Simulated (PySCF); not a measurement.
# IO: the SCF solver's settings

The same problem is solved with other solver options, one edit a run.

Program: PySCF 2.14.0. Level of theory: each script names its method and basis. These are calculated values, not measurements.

2 further runs of the same task are left out: 1 for a known fault of the program, 1 that didn't finish.

## (1) Where the work starts

IO: 2 atoms, charge 0, spin multiplicity 2.

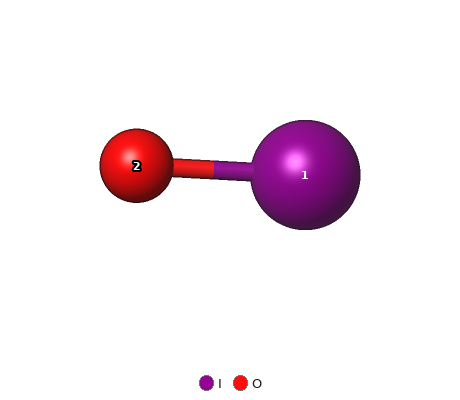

As it starts; iodine purple, oxygen red; atoms are numbered from 1 in the order of the file.

## (2) The base run

Input file input.py:

```python
from pyscf import gto, scf, mp

mol = gto.M(
    atom='I 0 0 0; O 0 0 1.814',
    basis='ano-rcc-vdzp',
    charge=0,
    spin=1,
    verbose=4,
)
mf = scf.UHF(mol)
mf = mf.sfx2c1e()
mf.kernel()
mp.MP2(mf, frozen=19).kernel()
mf.dip_moment()
print('orbital energies (hartree):', [e[max(0, n-3):n+3].round(4) for e, n in zip(mf.mo_energy, mol.nelec)])
```

The run is started by

```sh
$ OMP_NUM_THREADS=1 python input.py
```

The log of this run is left out.

It gives: E(SCF) = -7187.508510 Eh, E(MP2) − E(SCF) = -0.60351 Eh, ⟨S²⟩ = 0.771, μ = 1.97 D (of the SCF density).

The bond length is a typed value, not an optimised one.

## (3) Convergence threshold 1e-13 hartree

Edit 1 changes convergence threshold: default → 1e-13 hartree.

Edit input.py of step 2 so:

```diff
@@ -11,2 +11,3 @@
 mf = mf.sfx2c1e()
+mf.conv_tol = 1e-13
 mf.kernel()
```

The run is started by

```sh
$ OMP_NUM_THREADS=1 python input.py
```

The log of the run:

```text
PySCF version 2.14.0

[INPUT] verbose = 4
[INPUT] num. atoms = 2
[INPUT] num. electrons = 61
[INPUT] charge = 0
[INPUT] spin (= nelec alpha-beta = 2S) = 1
[INPUT] symmetry False subgroup None
[INPUT] Mole.unit = angstrom
[INPUT] Symbol           X                Y                Z      unit          X                Y                Z       unit  Magmom
[INPUT]  1 I      0.000000000000   0.000000000000   0.000000000000 AA    0.000000000000   0.000000000000   0.000000000000 Bohr   0.0
[INPUT]  2 O      0.000000000000   0.000000000000   1.814000000000 AA    0.000000000000   0.000000000000   3.427963189961 Bohr   0.0

nuclear repulsion = 123.688609388137
number of shells = 7
number of NR pGTOs = 240
number of NR cGTOs = 57
basis = ano-rcc-vdzp
ecp = {}

******** <class 'pyscf.x2c.sfx2c1e.sfX2C1eUHF'> ********
method = sfX2C1eUHF
initial guess = minao
damping factor = 0
level_shift factor = 0
DIIS = <class 'pyscf.scf.diis.CDIIS'>
diis_start_cycle = 1
diis_space = 8
diis_damp = 0
SCF conv_tol = 1e-13
SCF conv_tol_grad = None
SCF max_cycles = 50
direct_scf = True
direct_scf_tol = 1e-13
number electrons alpha = 31  beta = 30

******** <class 'pyscf.x2c.sfx2c1e.SpinFreeX2CHelper'> ********
approx = 1e
xuncontract = 1
Set gradient conv threshold to 3.16228e-07
init E= -7187.57969889262
[... the frontier-level lines of each cycle are left out ...]

cycle= 1 E= -7187.39497804929  delta_E= 0.185  |g|= 0.387  |ddm|= 1.77
cycle= 2 E= -7187.40583782276  delta_E= -0.0109  |g|= 0.431  |ddm|= 0.693
cycle= 3 E= -7187.48172220255  delta_E= -0.0759  |g|= 0.0589  |ddm|= 0.325
cycle= 4 E= -7187.48736649793  delta_E= -0.00564  |g|= 0.0503  |ddm|=  0.1
cycle= 5 E= -7187.49287302648  delta_E= -0.00551  |g|= 0.041  |ddm|= 0.11
cycle= 6 E= -7187.49946254551  delta_E= -0.00659  |g|= 0.0342  |ddm|= 0.153
cycle= 7 E= -7187.50819976546  delta_E= -0.00874  |g|= 0.0185  |ddm|= 0.368
cycle= 8 E= -7187.50765194475  delta_E= 0.000548  |g|= 0.0202  |ddm|= 0.0772
cycle= 9 E= -7187.50835662412  delta_E= -0.000705  |g|= 0.0108  |ddm|= 0.145
cycle= 10 E= -7187.50850578846  delta_E= -0.000149  |g|= 0.000964  |ddm|= 0.0387
cycle= 11 E= -7187.5085074695  delta_E= -1.68e-06  |g|= 0.00079  |ddm|= 0.00382
cycle= 12 E= -7187.50850926756  delta_E= -1.8e-06  |g|= 0.000311  |ddm|= 0.00378
cycle= 13 E= -7187.50850966689  delta_E= -3.99e-07  |g|= 0.000171  |ddm|= 0.00226
cycle= 14 E= -7187.50850974451  delta_E= -7.76e-08  |g|= 3.34e-05  |ddm|= 0.00109
cycle= 15 E= -7187.50850974624  delta_E= -1.73e-09  |g|= 1.17e-05  |ddm|= 0.000108
cycle= 16 E= -7187.50850974626  delta_E= -2.55e-11  |g|= 7.47e-06  |ddm|= 4.98e-05
cycle= 17 E= -7187.50850974636  delta_E= -9.55e-11  |g|= 8.97e-07  |ddm|= 3.04e-05
cycle= 18 E= -7187.50850974635  delta_E= 5.46e-12  |g|= 1.75e-07  |ddm|= 3.69e-06
cycle= 19 E= -7187.50850974636  delta_E= -1.82e-12  |g|= 4.34e-08  |ddm|= 4.1e-07
cycle= 20 E= -7187.50850974635  delta_E= 9.09e-13  |g|= 2e-08  |ddm|= 4.67e-08
cycle= 21 E= -7187.50850974636  delta_E= -4.55e-12  |g|= 1.52e-08  |ddm|= 8.84e-08
cycle= 22 E= -7187.50850974635  delta_E= 4.55e-12  |g|= 1.26e-08  |ddm|= 8.67e-09
cycle= 23 E= -7187.50850974636  delta_E= -6.37e-12  |g|= 9.02e-09  |ddm|= 4.62e-08
cycle= 24 E= -7187.50850974636  delta_E=    0  |g|= 7.77e-09  |ddm|= 5.12e-09
Extra cycle  E= -7187.50850974636  delta_E= 5.46e-12  |g|= 4.56e-09  |ddm|= 1.38e-08
converged SCF energy = -7187.50850974636  <S^2> = 0.77102199  2S+1 = 2.0209127

******** <class 'pyscf.mp.ump2.UMP2'> ********
nocc = (np.int64(12), np.int64(11)), nmo = (38, 38)
frozen orbitals 19
E(UMP2) = -7188.11202166094  E_corr = -0.603511914585333
E(SCS-UMP2) = -7188.04473466304  E_corr = -0.536224916686192
E_corr(same-spin) = -0.216910824018702
E_corr(oppo-spin) = -0.386601090566632
Dipole moment(X, Y, Z, Debye): -0.00000,  0.00000, -1.96617
orbital energies (hartree): [array([-0.6003, -0.4023, -0.3829,  0.0575,  0.4347,  0.4442]), array([-0.5522, -0.4263, -0.3731,  0.0524,  0.0738,  0.4452])]
```

Wall time 6.9 s (1 thread of Arm Neoverse V2, shared host); peak memory 0.15 GiB.

This run: E(SCF) = -7187.508510 Eh (no change), 24 cycles, E(MP2) − E(SCF) = -0.60351 Eh, ⟨S²⟩ = 0.771, μ = 1.97 D (of the SCF density).

## (4) Initial guess chk

Edit 2 changes initial guess: minao → chk.

Edit input.py of step 2 so:

```diff
@@ -11,2 +11,3 @@
 mf = mf.sfx2c1e()
+mf.init_guess = 'chk'
 mf.kernel()
```

The run is started by

```sh
$ OMP_NUM_THREADS=1 python input.py
```

The log of the run:

```text
[... 22 set-up lines left out, the same as in an earlier log ...]
initial guess = chk
[... 6 set-up lines left out, the same as in an earlier log ...]
SCF conv_tol = 1e-09
[... 9 set-up lines left out, the same as in an earlier log ...]
Set gradient conv threshold to 3.16228e-05
[... 1 set-up line left out, the same as in an earlier log ...]
init E= -7187.57969889262
[... the frontier-level lines of each cycle are left out ...]

cycle= 1 E= -7187.39497804929  delta_E= 0.185  |g|= 0.387  |ddm|= 1.77
cycle= 2 E= -7187.40583782276  delta_E= -0.0109  |g|= 0.431  |ddm|= 0.693
cycle= 3 E= -7187.48172220255  delta_E= -0.0759  |g|= 0.0589  |ddm|= 0.325
cycle= 4 E= -7187.48736649793  delta_E= -0.00564  |g|= 0.0503  |ddm|=  0.1
cycle= 5 E= -7187.49287302648  delta_E= -0.00551  |g|= 0.041  |ddm|= 0.11
cycle= 6 E= -7187.49946254551  delta_E= -0.00659  |g|= 0.0342  |ddm|= 0.153
cycle= 7 E= -7187.50819976546  delta_E= -0.00874  |g|= 0.0185  |ddm|= 0.368
cycle= 8 E= -7187.50765194475  delta_E= 0.000548  |g|= 0.0202  |ddm|= 0.0772
cycle= 9 E= -7187.50835662412  delta_E= -0.000705  |g|= 0.0108  |ddm|= 0.145
cycle= 10 E= -7187.50850578846  delta_E= -0.000149  |g|= 0.000964  |ddm|= 0.0387
cycle= 11 E= -7187.5085074695  delta_E= -1.68e-06  |g|= 0.00079  |ddm|= 0.00382
cycle= 12 E= -7187.50850926756  delta_E= -1.8e-06  |g|= 0.000311  |ddm|= 0.00378
cycle= 13 E= -7187.50850966689  delta_E= -3.99e-07  |g|= 0.000171  |ddm|= 0.00226
cycle= 14 E= -7187.50850974451  delta_E= -7.76e-08  |g|= 3.34e-05  |ddm|= 0.00109
cycle= 15 E= -7187.50850974624  delta_E= -1.73e-09  |g|= 1.17e-05  |ddm|= 0.000108
cycle= 16 E= -7187.50850974626  delta_E= -2.55e-11  |g|= 7.47e-06  |ddm|= 4.98e-05
Extra cycle  E= -7187.50850974631  delta_E= -4.55e-11  |g|= 5.14e-06  |ddm|= 1.33e-05
converged SCF energy = -7187.50850974631  <S^2> = 0.77102179  2S+1 = 2.0209125

******** <class 'pyscf.mp.ump2.UMP2'> ********
nocc = (np.int64(12), np.int64(11)), nmo = (38, 38)
frozen orbitals 19
E(UMP2) = -7188.11202292857  E_corr = -0.603513182258015
E(SCS-UMP2) = -7188.04473574009  E_corr = -0.536225993779528
E_corr(same-spin) = -0.216911336457797
E_corr(oppo-spin) = -0.386601845800219
Dipole moment(X, Y, Z, Debye): -0.00000,  0.00000, -1.96622
orbital energies (hartree): [array([-0.6003, -0.4023, -0.3829,  0.0575,  0.4347,  0.4442]), array([-0.5522, -0.4263, -0.3731,  0.0524,  0.0738,  0.4452])]
```

Wall time 6.8 s (1 thread of Arm Neoverse V2, shared host).

This run: E(SCF) = -7187.508510 Eh (no change), 16 cycles, E(MP2) − E(SCF) = -0.60351 Eh, ⟨S²⟩ = 0.771, μ = 1.97 D (of the SCF density).

## (5) All runs together

```csv
run,E(SCF) (hartree),from base (eV),cycles,"gap, α spin (eV)",SCF dipole (D),after the SCF
base,-7187.508510,0,16,11.98,1.97,"MP2 correlation -16.422 eV, core frozen"
convergence threshold 1e-13 hartree,-7187.508510,0.0000,24,11.98,1.97,"MP2 correlation -16.422 eV, core frozen"
initial guess chk,-7187.508510,0.0000,16,11.98,1.97,"MP2 correlation -16.422 eV, core frozen"
```

Wall time on 1 thread of Arm Neoverse V2, shared host, start-up included: base 6.9 s; convergence threshold 1e-13 hartree 6.9 s; initial guess chk 6.8 s.

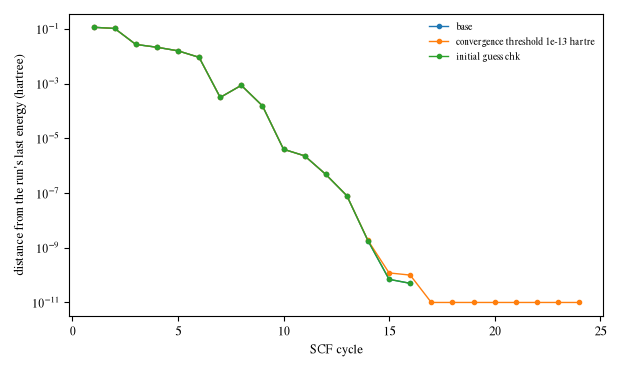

Convergence of the SCF energy, run by run.

What this shows: The SCF energy stays the same, to the digits that matter, with convergence threshold 1e-13 hartree or initial guess chk. PySCF falls back to minao for a guess that it doesn't know or can't read, so that run repeats the base.
